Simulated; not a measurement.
# The band structure of Zr₂CO₂

A single layer of Zr₂CO₂ with a hexagonal cell, 4.6 Å from its lowest to its highest nuclei, a = 3.265 Å in the plane. The bands below were calculated with the PBEsol functional (a plane-wave cutoff of 420 eV and 6 × 6 × 1 k-points). Dots are the computed points. Zero is the top of the valence band.

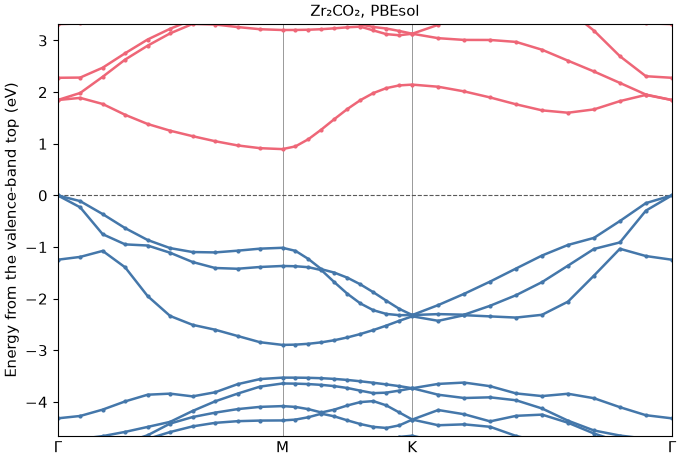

**Where on the path does the valence band peak?** At Γ.

**Where does the lowest empty state lie?** At M.

**Is the gap on this path direct, and how large is it?** Indirect, 0.90 eV; the smallest vertical gap is 1.85 eV.

Gaps from PBEsol tend to fall short of measured ones, often by a third or more.

Measured cost: 3.2 s on 4 threads of Arm Neoverse V1, shared host (SCF and bands, PBEsol, Zr2CO2, 5 atoms, k-mesh 6×6×1, cutoff 420 eV).
